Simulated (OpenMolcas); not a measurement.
# MgSiH4O (SMILES [MgH][O][SiH3]), run twice

Wanted: the energy of MgSiH4O, SOS-MP2/pcseg-0 (Cholesky decomposition).

The results are computed with OpenMolcas 26.06.

5 further runs of the same task are left out: 5 set aside as unsound or not needed.

## Step 1: Starting point

The species is MgSiH4O (7 atoms), meant as a singlet with charge 0. As SMILES, `[MgH][O][SiH3]`. Geometry: relaxed at PBE0-D4/def2-TZVP.

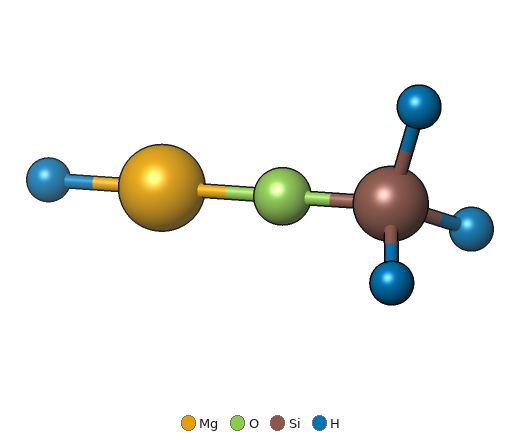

The structure, seen from a chosen angle (magnesium amber, oxygen green, silicon brown, hydrogen blue).

## Step 2: Try one

The input, input.xyz:

```xyz
7

Mg    -1.996200    -0.730800    -0.536500
O     -0.357000    -0.142800    -0.102800
Si     1.113900     0.387400     0.285700
H     -3.537300    -1.283600    -0.944300
H      1.836000     0.918800    -0.908200
H      1.049600     1.486200     1.294600
H      1.952200    -0.703400     0.865900
```

The input, test.input:

```
>>> EXPORT MOLCAS_PRINT=2
&GATEWAY
BasLib
$CurrDir
Coord
input.xyz
Basis
pcseg-0
Group
NoSym
&SEWARD
High
&SCF
Spin
2
PrOrbitals
1 1
&MBPT2
SOSMP2
Frozen
7
```

Started as:

```
$ export MOLCAS_MEM=1860
$ pymolcas test.input > test.log
```

Output:

```text
--- Start Module: gateway ---

                                              &GATEWAY

                       available to each process: 1.9 GB of memory, 1 thread

 Basis Set     1 Label: MG.PCSEG-0
 Basis set is read from library:.
 basistype.tbl is not found

 Basis Set     2 Label: O.PCSEG-0
 Basis set is read from library:.
 basistype.tbl is not found

 Basis Set     3 Label: SI.PCSEG-0
 Basis set is read from library:.
 basistype.tbl is not found

 Basis Set     4 Label: H.PCSEG-0
 Basis set is read from library:.
 basistype.tbl is not found

++    Symmetry information:
      ---------------------

                    Character Table for C1

                             E
                    a        1  x, y, xy, Rz, z, xz, Ry, yz, Rx, I
--

++    Basis set information:
      ----------------------

      Basis set label: MG.PCSEG-0.........

      Electronic valence basis set:
      ------------------
      Associated Effective Charge  12.000000 au
      Associated Actual Charge     12.000000 au
      Nuclear Model: Point charge

      Shell  nPrim  nBasis  Cartesian Spherical Contaminant
         s       9       4        X
         p       5       2        X

      Basis set label: O.PCSEG-0.........

[... 91 lines left out ...]
            Nuclear Potential Energy            122.94713121 au

--- Stop Module: gateway /rc=_RC_ALL_IS_WELL_ ---

--- Start Module: seward ---

                                              &SEWARD

                       available to each process: 1.9 GB of memory, 1 thread

               SEWARD will generate:
                  Multipole Moment integrals up to order  2
                  Kinetic Energy integrals
                  Nuclear Attraction integrals (point charge)
                  One-Electron Hamiltonian integrals
                  Velocity integrals
                  Orbital angular momentum around ( -0.5543  -0.2245  -0.1630 )
                  Velocity quadrupole around ( -0.5543  -0.2245  -0.1630 )
                  Cholesky decomposed two-electron repulsion integrals
                   - CD Threshold:   1.00E-08

                   Integrals are discarded if absolute value <: 1.00E-40
                   Integral cutoff threshold is set to       <: 1.00E-40

            Nuclear Potential Energy            122.94713121 au

      Basis set specifications :
      Symmetry species         a
      Basis functions           40

--- Stop Module: seward /rc=_RC_ALL_IS_WELL_ ---

--- Start Module: scf ---

                                                &SCF

                       available to each process: 1.9 GB of memory, 1 thread

 ###############################################################################
 ###    ERROR: Input error!                                                  ###
 ###    zSpin inconsistent with number of electrons                          ###
 ###############################################################################

--- Stop Module: scf /rc=-6 ---

.########################.
.# Non-zero return code #.
.########################.

    Timing: Wall=0.78 User=0.67 System=0.10
```

It took 0.94 s on 1 thread of Arm Neoverse V2, shared host; peak memory 0.25 GiB.

## Step 3: What went wrong

The program broke off before the end.

The log says `ERROR: Input error`. What is wrong: the electron count doesn't fit the spin or reference typed: an even count needs an odd multiplicity, an odd count an even one.

## Step 4: Second attempt

input.xyz is that of step 2.

The input, test.inp:

```
&GATEWAY
 BasLib=$CurrDir
 Coord=input.xyz
 Basis=pcseg-0
 Group=NoSym

&SEWARD
 High

&SCF
 PrOrbitals=0

&MBPT2
 SOSMP2
 Frozen=7
```

The basis set pcseg-0 is read from a file made from the Basis Set Exchange's data (not shown).

Started as:

```
$ export MOLCAS_MEM=1860
$ pymolcas test.inp > test.log
```

Output:

```text
--- Start Module: gateway ---
[...]
--- Stop Module: gateway /rc=_RC_ALL_IS_WELL_ ---
[...]
      Basis functions           40
[...]
--- Start Module: scf ---
[...]
       Convergence after  10 Iterations
[...]
::    Total SCF energy                               -564.9044453567
[...]
      Total spin, S                                     0.0000000000
[...]
      Total electronic charge=   38.000000
      Total            charge=   -0.000000
[...]
      Dipole Moment (debye):
      Origin of the operator (angstrom)=   -0.2933   -0.1188   -0.0862
                   X= -9.9352E-01               Y= -3.5637E-01               Z= -2.6288E-01           Total=  1.0877E+00
      Quadrupole Moment (debye*angstrom):
[...]
--- Stop Module: scf /rc=_RC_ALL_IS_WELL_ ---
--- Start Module: mbpt2 ---
[...]
WARNING!
Default frozen orbitals as non valence orbitals is overwritten by user input.
Default values:   5
[...]
::    Total MBPT2 energy                             -565.1069828307
[...]
--- Stop Module: mbpt2 /rc=_RC_ALL_IS_WELL_ ---
[...]
```

Wall time 1.7 s (1 thread of Arm Neoverse V2, shared host); peak memory 0.25 GiB.

## Step 5: Outcome

Level: SOS-MP2/pcseg-0 (Cholesky decomposition).

| quantity | value |
| --- | --- |
| total energy | -565.10698 Eh |
| dipole moment (mean-field density) | 1.09 D |
| HOMO energy (Hartree–Fock orbitals) | -10.99 eV |
| LUMO energy (Hartree–Fock orbitals) | 1.60 eV |
| HOMO–LUMO gap (Hartree–Fock orbitals) | 12.59 eV |
| correlation energy (7 core orbitals frozen) | -202.5 mEh |
